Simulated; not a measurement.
# Single-point calculation of Al31Si

The run: single-point calculation of Al31Si (Pm-3m, 32 atoms in the cell). Method and program: DFT PBEsol, scalar-relativistic, plane waves, PAW, no spin polarisation.

The structure was built on a prototype by a generator; it need not be a known phase.

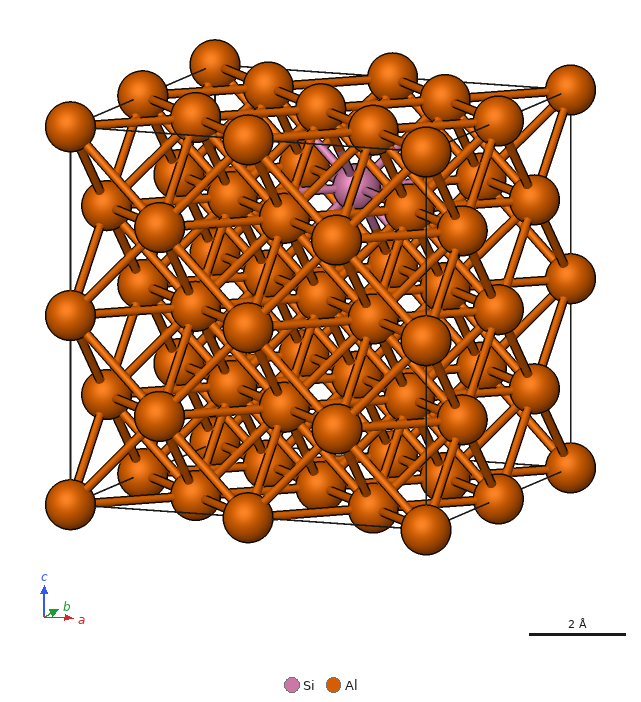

Fig. 1: The structure as given in the input (ball-and-stick view of the cell of the calculation, seen slightly off an axis).

### The input
```yaml
crystal:
  lattice:
    - [8.0128919849, 0.0, 0.0]
    - [0.0, -8.0128919849, 0.0]
    - [0.0, 0.0, -8.0128919849]
  atoms:
    - { symbol: Si, position: [0.5, 0.75, 0.75] }
    - { symbol: Al, position: [0.748695252, 0.501304748, 0.75] }
    - { symbol: Al, position: [0.748695252, 0.75, 0.501304748] }
    - { symbol: Al, position: [0.0, 0.75, 0.75] }
    - { symbol: Al, position: [0.251304748, 0.501304748, 0.75] }
    - { symbol: Al, position: [0.5, 0.25, 0.75] }
    - { symbol: Al, position: [0.748695252, -0.001304748, 0.75] }
    - { symbol: Al, position: [0.251304748, 0.75, 0.501304748] }
    - { symbol: Al, position: [0.5, 0.501304748, 0.501304748] }
    - { symbol: Al, position: [0.7497120511, 0.25, 0.5002879489] }
    - { symbol: Al, position: [0.5, 0.75, 0.25] }
    - { symbol: Al, position: [0.7497120511, 0.5002879489, 0.25] }
    - { symbol: Al, position: [0.748695252, 0.75, -0.001304748] }
    - { symbol: Al, position: [0.0, 0.25, 0.75] }
    - { symbol: Al, position: [0.251304748, -0.001304748, 0.75] }
    - { symbol: Al, position: [0.0, 0.5002879489, 0.5002879489] }
    - { symbol: Al, position: [0.2502879489, 0.25, 0.5002879489] }
    - { symbol: Al, position: [0.5, -0.001304748, 0.501304748] }
    - { symbol: Al, position: [0.0, 0.75, 0.25] }
    - { symbol: Al, position: [0.2502879489, 0.5002879489, 0.25] }
    - { symbol: Al, position: [0.5, 0.25, 0.25] }
    - { symbol: Al, position: [0.7497120511, -0.0002879489, 0.25] }
    - { symbol: Al, position: [0.251304748, 0.75, -0.001304748] }
    - { symbol: Al, position: [0.5, 0.501304748, -0.001304748] }
    - { symbol: Al, position: [0.7497120511, 0.25, -0.0002879489] }
    - { symbol: Al, position: [0.0, -0.0002879489, 0.5002879489] }
    - { symbol: Al, position: [0.0, 0.25, 0.25] }
    - { symbol: Al, position: [0.2502879489, -0.0002879489, 0.25] }
    - { symbol: Al, position: [0.0, 0.5002879489, -0.0002879489] }
    - { symbol: Al, position: [0.2502879489, 0.25, -0.0002879489] }
    - { symbol: Al, position: [0.5, -0.001304748, -0.001304748] }
    - { symbol: Al, position: [0.0, -0.0002879489, -0.0002879489] }
basis:
  ecutwfc: 420
kpoints:
  mp_grid: { grid: [6, 6, 6] }
  band_path: { path: [[0.0, 0.0, 0.0], [0.05, 0.0, 0.0]], npoints: 1 }
hamiltonian:
  xc: pbesol
scf:
  occupations: { method: gaussian, width: 0.1 }
  n_extra_bands: 19
output:
  forces: true
  stress: true
  eigenvalues: true
  write_density: true
  write_potential: true
  elf: true
  volumetric_format: npy
```

Run as:
```bash
dft run input.yaml --threads 4 --pin off --max-ram 10240MiB --backend cpu --events-out ev --progress --plain --runs-dir out
```

### Log
```
scf.n_extra_bands = 19 over 49 filled bands (N_el = 97.0): the run solves 68 bands
Engine: dft, x86_64-unknown-linux-gnu
Pseudopotentials: kind: paw
Pseudopotential: Si, paw, valence charge 4, recommended cutoff 420 eV (normal), Si.paw
Pseudopotential: Al, paw, valence charge 3, recommended cutoff 420 eV (normal), Al.paw
Functional definition: PBEsol
  exchange = pbesol_x
  correlation = pbesol_c
Crystal: 32 atoms, lattice volume = 514.479 Å³
Basis set: ecut = 420 eV, 10059 PW (Γ), exchange–correlation on 108×108×108 points (8 copies of the dense FFT grid, shifted against one another)
Bands: 68, of which v1, the nominal top of the filled ones, is band 49 counted from 1 (48 counted from 0)
Symmetry: 48 space group operations
Space group: Pm-3m (ITA 221), of the structure as read, at distance tolerance 8.0e-5 Å
k-points: 20 of 216
Non-local potential: Si, projectors of the file, l = 0: 2, l = 1: 2, l = 2: 2
Non-local potential: Al, projectors of the file, l = 0: 2, l = 1: 2, l = 2: 1
PAW form: soft (Blöchl's): semilocal exchange-correlation on the pseudo side does not see the compensation charge
PAW frozen core: Si, regenerated for the run's functional, and the local potential with it (the file was generated under x = pbe(κ = 0.804, μ = 0.2195149727645171), c = pbe(β = 0.06672455060314922))
PAW frozen core: Al, regenerated for the run's functional, and the local potential with it (the file was generated under x = pbe(κ = 0.804, μ = 0.2195149727645171), c = pbe(β = 0.06672455060314922))
PAW one-centre angular grid: Si, 110 points (default); XC on 64 Gauss nodes
PAW one-centre angular grid: Al, 110 points (default); XC on 64 Gauss nodes
Initial density: superposition of atomic densities (neutral atoms: chi_scale 0, normalization atom), corrected by the library's trained network
Initial wavefunctions: pseudopotential atomic-orbital guess
Functional: x = pbesol(κ = 0.804, μ = 0.12345679012345678), c = pbesol(β = 0.046)
SCF iter   1: F=—  HF=-16882.174203 eV  |F-HF|=—  |Δ(HF+E_count)|=         —  Δρ=9.34e-4  dr2=7.99e-3  ethr=1.77e-3  ⟨swp⟩=6.9  Hψ=6696  notcnv=0
preconditioner: auto → Kerker (q_TF=auto, 2.066 Å⁻¹)  [metal: Δε(μ)=0.016 eV  Ē_g=6.009 eV  σ=0.100 eV  W_gap=0.09  n_scr=80 (ndim 8)  ℏωp=16.1 eV  f_vac=0.000  D(μ)=18.01/eV (n_scr^D=146)]
SCF iter   2: F=—  HF=-16882.174535 eV  |F-HF|=—  |Δ(HF+E_count)|=   3.32e-4  Δρ=5.11e-4  dr2=1.86e-3  ethr=8.24e-6  ⟨swp⟩=2.0  Hψ=2051  notcnv=0  defer=1
SCF iter   3: F=—  HF=-16882.174385 eV  |F-HF|=—  |Δ(HF+E_count)|=   1.51e-4  Δρ=7.63e-5  dr2=2.85e-5  ethr=1.92e-6  ⟨swp⟩=2.1  Hψ=1962  notcnv=0  defer=1
SCF iter   4: F=—  HF=-16882.174438 eV  |F-HF|=—  |Δ(HF+E_count)|=   5.34e-5  Δρ=1.42e-5  dr2=9.33e-7  ethr=2.94e-8  ⟨swp⟩=2.5  Hψ=2179  notcnv=0  defer=1
iter 5 did not close the SCF: its close was put off for the readings that it lacked (scf_convergence_deferred on its scf_iter line)
SCF iter   5: F=-16882.174438 eV  HF=-16882.174438 eV  |F-HF|=1.13e-8  |Δ(HF+E_count)|=   2.99e-7  Δρ=1.73e-6  dr2=1.85e-8  ethr=9.62e-10  ⟨swp⟩=1.9  Hψ=1924  notcnv=0  defer=1
SCF iter   6: F=-16882.174438 eV  HF=-16882.174438 eV  |F-HF|=1.20e-10  |Δ(HF+E_count)|=   5.51e-9  Δρ=1.65e-7  dr2=1.95e-10  ethr=1.91e-11  ⟨swp⟩=16.2  Hψ=9412  notcnv=0
SCF 1 converged in 6 iterations: F = -16882.174438 eV  dr2 = 1.95e-10
  greatest PAW one-centre occupation: 0.666 electrons in one spin orbital (limit 2), on the Si atom at site 0 (counted from 0), in its partial waves of l = 0
```

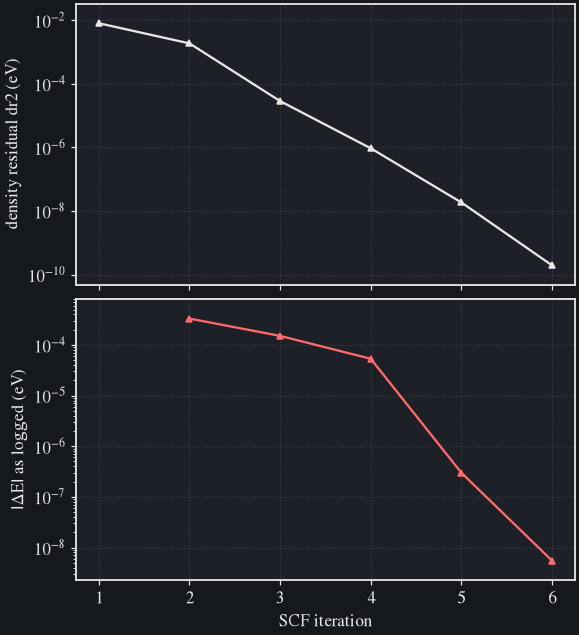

Fig. 2: Convergence of the self-consistent field: density residual dr2 and size of the energy change against the SCF iteration. The residual falls at every step.

```
NSCF: frozen V_eff on 2 k-points
SCF converged after 6 iterations
Free energy (F): -16882.174438 eV
Harris-Foulkes:  -16882.174438 eV  (|F-HF|=1.20e-10)
Internal energy: -16882.084373 eV  (E = F + TS)
E sigma→0 (E₀):  -16882.129405 eV
Entropy (-TS):   -0.090065 eV (-2.815 meV/atom)
Fermi energy:    8.162422 eV
--- Per-component energies (eV) ---
  E_band       = 355.310390
  E_kinetic    = 759.094328
  E_local      = 301.765679  (includes V_loc(G=0)·N_el)
  E_nonlocal   = 347.450549
  E_hartree    = 9.625110
  E_xc         = -1281.420221
  E_vxc        = -957.461220  (∫ρ·V_xc dr)
  E_paw        = -14595.284930  (= ΣΔE_a)
  E_vpaw       = -114.789106  (= ΣTr[D̂ρ^β])
  E_aug_tail   = -0.000071  (compensation charges beyond the density's cutoff)
  E_ewald      = -2423.939687
  E_core_change = 0.624871  (= ΣΔE_core)
  E_smearing   = -0.090065  (= −TS)
  E_closure    = 0.000000  (closes the sum)
  Σ components = -16882.174438   (vs F -16882.174438, Δ=0.00e0)
--- Forces (eV/Å), atoms counted from 1 ---
  atom   1  Si     0.00000000     0.00000000     0.00000000
  atom   2  Al    -0.00037126    -0.00037126    -0.00000000
  atom   3  Al    -0.00037126    -0.00000000    -0.00037126
  atom   4  Al     0.00000000     0.00000000     0.00000000
  atom   5  Al     0.00037126    -0.00037126     0.00000000
  atom   6  Al    -0.00000000     0.00000000     0.00000000
  atom   7  Al    -0.00037126     0.00037126     0.00000000
  atom   8  Al     0.00037126     0.00000000    -0.00037126
  atom   9  Al     0.00000000    -0.00037126    -0.00037126
  atom  10  Al    -0.00002326    -0.00000000    -0.00002326
  atom  11  Al     0.00000000     0.00000000     0.00000000
  atom  12  Al    -0.00002326    -0.00002326    -0.00000000
  atom  13  Al    -0.00037126    -0.00000000     0.00037126
  atom  14  Al     0.00000000     0.00000000     0.00000000
  atom  15  Al     0.00037126     0.00037126    -0.00000000
  atom  16  Al     0.00000000    -0.00002326    -0.00002326
  atom  17  Al     0.00002326     0.00000000    -0.00002326
  atom  18  Al    -0.00000000     0.00037126    -0.00037126
  atom  19  Al     0.00000000    -0.00000000     0.00000000
  atom  20  Al     0.00002326    -0.00002326     0.00000000
  atom  21  Al    -0.00000000     0.00000000     0.00000000
  atom  22  Al    -0.00002326     0.00002326     0.00000000
  atom  23  Al     0.00037126     0.00000000     0.00037126
  atom  24  Al     0.00000000    -0.00037126     0.00037126
  atom  25  Al    -0.00002326     0.00000000     0.00002326
  atom  26  Al     0.00000000     0.00002326    -0.00002326
  atom  27  Al     0.00000000    -0.00000000     0.00000000
  atom  28  Al     0.00002326     0.00002326    -0.00000000
  atom  29  Al    -0.00000000    -0.00002326     0.00002326
  atom  30  Al     0.00002326     0.00000000     0.00002326
  atom  31  Al    -0.00000000     0.00037126     0.00037126
  atom  32  Al     0.00000000     0.00002326     0.00002326
  max |Σ_I F_I| component: 4.09e-18 eV/Å
--- Stress (GPa, compression-positive) ---
       -0.001211       0.000000       0.000000
        0.000000      -0.001211       0.000000
        0.000000       0.000000      -0.001211
  P = ⅓ Tr σ = -0.0012 GPa (-0.012 kbar)
--- Band table (eV; the first three rows and the last of 20) ---
  k-point 0: bands = ["-3.2554", "-1.4711", "-0.8546", "-0.8546", "-0.8546", "-0.8088", "-0.8088", "0.7557", "1.2943", "1.2943", "1.2943", "1.4187", "1.4187", "1.4187", "1.4322", "1.4322", "1.4437", "1.4437", "1.4437", "3.4151", "3.4151", "3.4151", "3.4586", "3.5013", "3.7769", "3.7769", "3.7769", "5.1301", "5.1301", "5.1301", "6.3002", "6.5685", "6.5685", "6.9983", "6.9983", "6.9983", "7.2917", "7.2917", "7.2917", "7.3295", "7.3295", "7.3295", "7.3363", "7.3363", "7.3363", "8.2246", "8.2246", "8.2246", "8.2658", "8.2658", "8.3422", "8.5218", "9.2171", "9.2171", "9.2171", "9.3865", "9.3947", "9.3947", "9.3947", "9.4327", "9.4327", "9.4327", "9.4401", "9.4401", "9.4401", "9.4440", "9.4440", "9.4443"]
  k-point 1: bands = ["-3.1950", "-1.7311", "-1.1445", "-0.7919", "-0.7919", "-0.7459", "-0.1000", "0.4104", "0.7081", "0.7081", "0.7556", "1.2705", "1.4306", "1.4306", "1.4806", "1.9974", "2.1976", "2.1976", "2.2396", "2.7807", "2.9030", "2.9030", "2.9525", "4.2092", "4.2659", "4.4067", "4.4067", "4.4441", "5.1877", "5.1877", "6.1541", "6.4294", "6.4294", "6.4747", "6.4923", "6.5990", "6.5990", "6.6301", "7.2333", "7.2333", "7.3500", "7.3879", "7.4670", "7.8285", "7.9903", "8.0093", "8.0093", "8.3993", "8.5549", "8.5549", "8.6268", "8.6352", "8.6669", "8.6669", "8.7453", "8.7523", "8.7523", "8.7603", "8.7938", "9.2217", "9.8494", "9.9117", "10.0006", "10.0006", "10.0287", "10.0790", "10.0790", "10.1622"]
  k-point 2: bands = ["-3.0196", "-2.2203", "-1.0592", "-0.6047", "-0.6047", "-0.5575", "-0.0776", "0.1508", "0.1508", "0.1947", "0.8275", "1.4363", "1.6126", "1.6126", "1.6660", "2.2260", "2.3599", "2.3599", "2.4052", "2.8942", "3.0510", "3.1153", "3.1153", "3.1570", "4.9860", "5.1268", "5.2121", "5.2121", "5.3084", "5.3084", "5.3106", "5.3450", "5.4015", "5.4015", "6.0780", "6.0780", "6.6255", "6.8122", "7.1695", "7.3416", "7.3416", "7.4738", "7.4922", "7.4922", "7.5022", "7.5206", "7.5250", "7.5633", "8.1468", "8.1468", "8.2301", "8.2667", "8.7293", "8.8822", "8.8822", "9.0227", "9.0227", "9.0431", "9.0525", "9.6148", "9.7814", "9.7814", "9.8209", "10.3584", "10.6442", "10.9076", "10.9076", "11.0418"]
  k-point 19: bands = ["-2.2261", "-1.4265", "-1.4265", "-1.4265", "-1.3712", "-1.3696", "-1.3696", "-1.3696", "1.9667", "2.7411", "2.7411", "2.7411", "3.0399", "3.0399", "3.0559", "3.0559", "3.0559", "3.0770", "3.0770", "3.0770", "3.0832", "3.0887", "3.0887", "3.0887", "3.0967", "3.0967", "3.1027", "3.1027", "3.1027", "3.1044", "3.1044", "3.1044", "6.7756", "7.0361", "7.0361", "7.0361", "7.3588", "7.3588", "7.3588", "7.3983", "7.4224", "7.4224", "7.4224", "7.4232", "7.4232", "7.4367", "7.4367", "7.4368", "7.4368", "7.4368", "7.4488", "7.4488", "7.4488", "7.4501", "7.4501", "7.4501", "11.0843", "11.3034", "11.3034", "11.3034", "11.6346", "11.6444", "11.6444", "11.6444", "11.7125", "11.7395", "11.7395", "11.7395"]
```

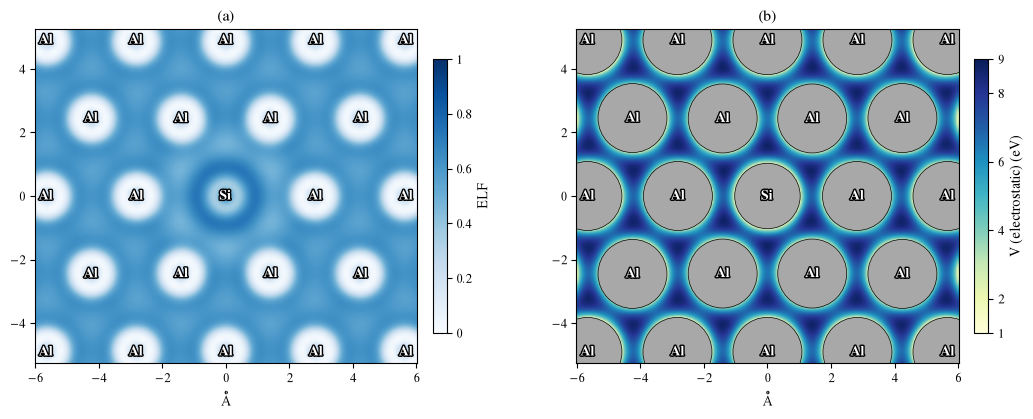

Fig. 3: (a) ELF; (b) electrostatic potential energy of an electron on the (111) plane of the conventional cell. Grey discs, where drawn, cover atomic cores. Atoms in the plane: Si and Al. Al–Al (2.82 Å): the ELF peaks at about 0.65 between the atoms. Al–Si (2.82 Å): the ELF is about 0.60 at the midpoint. Outside the cores the potential energy rises away from the atoms and is highest about 1.6 Å from the nearest atoms; outside the discs it spans about 7 eV, and its zero is arbitrary. Core electrons are frozen (PAW), so the fields are smoothed inside the atomic spheres.

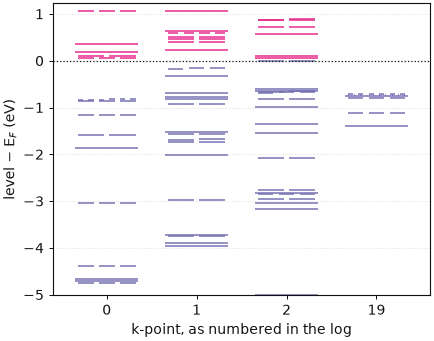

Fig. 4: Kohn–Sham levels near the Fermi level (dotted) at the few k-points that the log prints; levels within 0.02 eV of each other stand side by side. The system is metallic on the full mesh.

### Results in brief

```tsv
quantity	value
outcome	converged
space group (tolerance 0.01 Å)	Pm-3m (221)
electrons treated	97
free energy	−16882.1744 eV
Fermi energy	8.162 eV
gap on the k-point mesh	none (metallic)
pressure	0.00 GPa
largest force (length of the vector)	0.001 eV/Å
hardware	4 threads of Intel Xeon (Sapphire Rapids), 192 GiB of memory available, shared host
wall time	21 s (CPU time 76 s)
peak memory	1.6 GiB
```
